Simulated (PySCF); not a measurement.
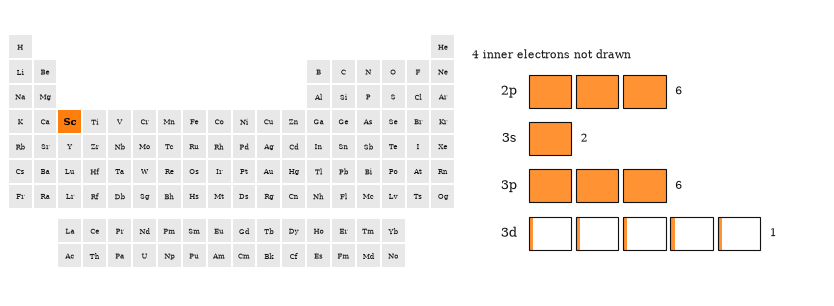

*Left, the place of scandium in the periodic table; right, the outer shells of the nominal configuration: a box for each of the 2l + 1 orbitals, shaded by the share of the shell that is filled, with the electron count at the right.*

## Atomic calculation for Sc²⁺

Sc²⁺, configuration 1s2 2s2 2p6 3s2 3p6 3d1, multiplicity 2. Computed at this level: unrestricted M06-L, x2c-TZVPall, spin-free X2C-1e, Gaussian nucleus (PySCF).

### The input
```python
from pyscf import gto, scf, dft, mp, cc
import basis_set_exchange as bse
mol = gto.M(atom="Sc 0 0 0", charge=2, spin=1, symmetry="D2h",
            basis=gto.basis.parse(bse.get_basis("x2c-TZVPall", elements=["Sc"], fmt="nwchem", header=False)),
            nucmod="G")
mf = dft.UKS(mol, xc="M06L").sfx2c1e()
mf.irrep_nelec = {'Ag': (3, 3), 'B1g': (1, 0), 'B1u': (2, 2), 'B2u': (2, 2), 'B3u': (2, 2)}
mf.kernel()
```

The script is an equivalent of what the driver set up; the driver computed the properties (radii, ⟨L²⟩, response) afterwards. It also set what the script leaves out: max_cycle = 50, level_shift = 0.1, guess = minao. It held the occupations shell by shell, which the script's counts by irreducible representation don't always enforce.

Launched within a batch (the task file carries these settings):
```bash
OMP_NUM_THREADS=1 python <driver script> TASK.json OUT
```

### The program's output (extracts)
```
damping factor = 0
level_shift factor = 0.1
DIIS = <class 'pyscf.scf.diis.CDIIS'>
diis_start_cycle = 1
diis_space = 10
diis_damp = 0
SCF conv_tol = 1e-09
SCF conv_tol_grad = None
number electrons alpha = 10  beta = 9
irrep_nelec {'Ag': (3, 3), 'B1g': (1, 0), 'B2g': (0, 0), 'B3g': (0, 0), 'Au': (0, 0), 'B1u': (2, 2), 'B2u': (2, 2), 'B3u': (2, 2)}
XC functionals = M06L
    Y. Zhao and D. G. Truhlar.,  J. Chem. Phys. 125, 194101 (2006)
    Y. Zhao and D. G. Truhlar.,  J. Chem. Phys. 125, 194101 (2006)
    Y. Zhao and D. G. Truhlar.,  Theor. Chem. Acc. 120, 215 (2008)
alpha HOMO (B1g) = -0.260043677813388  LUMO (Ag) = -0.260043677818203

WARN: HOMO -0.260043677813388 >= LUMO -0.260043677818203

cycle= 1 E= -763.402648201434  delta_E= 0.54  |g|= 0.332  |ddm|= 1.46
alpha HOMO (B1g) = -0.60580012762219  LUMO (Ag) = -0.486162332391814
  HOMO = -0.605800127622  LUMO = -0.486162332392  gap/eV = 3.25551
cycle= 2 E= -763.429926300649  delta_E= -0.0273  |g|= 0.153  |ddm|= 0.455
alpha HOMO (B1g) = -0.672806384479814  LUMO (Ag) = -0.550334012848465
  HOMO = -0.67280638448  LUMO = -0.550334012848  gap/eV = 3.33264
cycle= 3 E= -763.43653409386  delta_E= -0.00661  |g|= 0.0054  |ddm|= 0.127
alpha HOMO (B1g) = -0.672435262290056  LUMO (Ag) = -0.548854438720516
  HOMO = -0.67243526229  LUMO = -0.548854438721  gap/eV = 3.36281
cycle= 4 E= -763.436551409432  delta_E= -1.73e-05  |g|= 0.000726  |ddm|= 0.00571
alpha HOMO (B1g) = -0.671793538652912  LUMO (Ag) = -0.548270702172377
  HOMO = -0.671793538653  LUMO = -0.548270702172  gap/eV = 3.36123
cycle= 5 E= -763.436551716727  delta_E= -3.07e-07  |g|= 0.000123  |ddm|= 0.000983
alpha HOMO (B1g) = -0.671731717146807  LUMO (Ag) = -0.548211429035316
  HOMO = -0.671731717147  LUMO = -0.548211429035  gap/eV = 3.36116
cycle= 6 E= -763.43655172882  delta_E= -1.21e-08  |g|= 1.1e-05  |ddm|= 0.000212
alpha HOMO (B1g) = -0.671731236976605  LUMO (Ag) = -0.548211889403617
  HOMO = -0.671731236977  LUMO = -0.548211889404  gap/eV = 3.36113
cycle= 7 E= -763.436551729022  delta_E= -2.02e-10  |g|= 1.64e-06  |ddm|= 2.38e-05
converged SCF energy = -763.436551729022  <S^2> = 0.75036559  2S+1 = 2.0003656
```

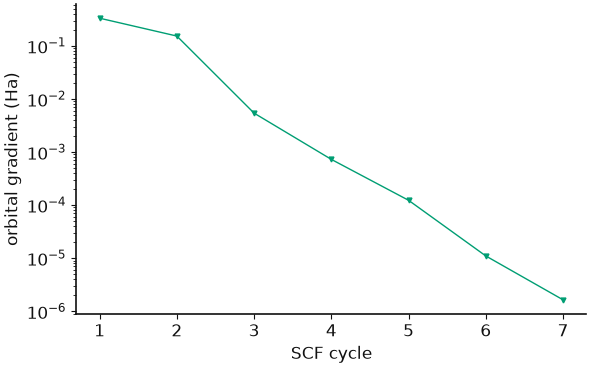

*Convergence: orbital gradient against the SCF cycle.*

The residual falls at every step. It goes from 0.33 to 1.6×10⁻⁶ in 7 steps.

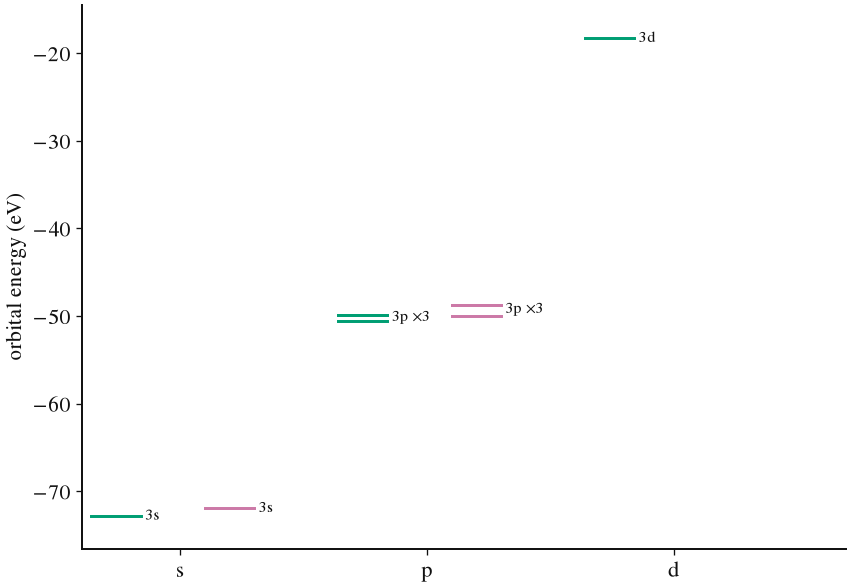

*Orbital energies of the mean field, from the top down to −72.8 eV, by angular momentum, α spin at the left of each column and β at the right; ×n counts the orbitals under one label.*

The highest filled orbital is 3d α at −18.3 eV, the lowest empty one d α at −14.9 eV.

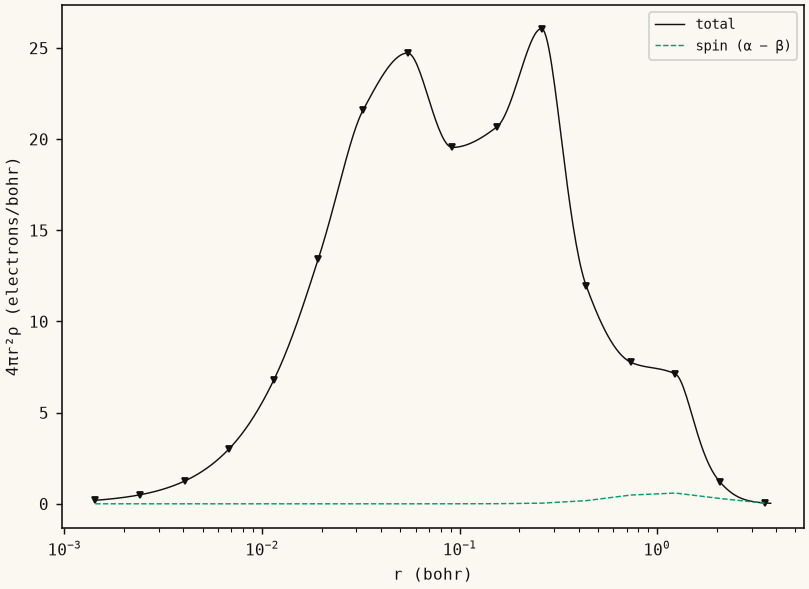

*Spherically averaged radial density 4πr²ρ of the mean field and its spin part; markers are the stored points, which are sparse, and the line is a monotone interpolation between them.*

The largest stored value is 26.1 electrons/bohr at r = 0.26 bohr. Root-mean-square radii of the shells: 1s 0.0845, 2p 0.341, 2s 0.371, 3s 1.15, 3p 1.26, 3d 1.75 bohr.

### Summary

| quantity | value |
| --- | --- |
| outcome | converged |
| total energy | −763.436552 hartree |
| ⟨S²⟩ | 0.750 |
| ⟨L²⟩ | 6.01 |
| SCF iterations | 7 |
| hardware | 1 thread of Intel Xeon, 54 GiB of memory available, shared host |
| wall time | 0.99 s |

### Notes

Limits: level shift left on, which raises the virtual orbital energies.
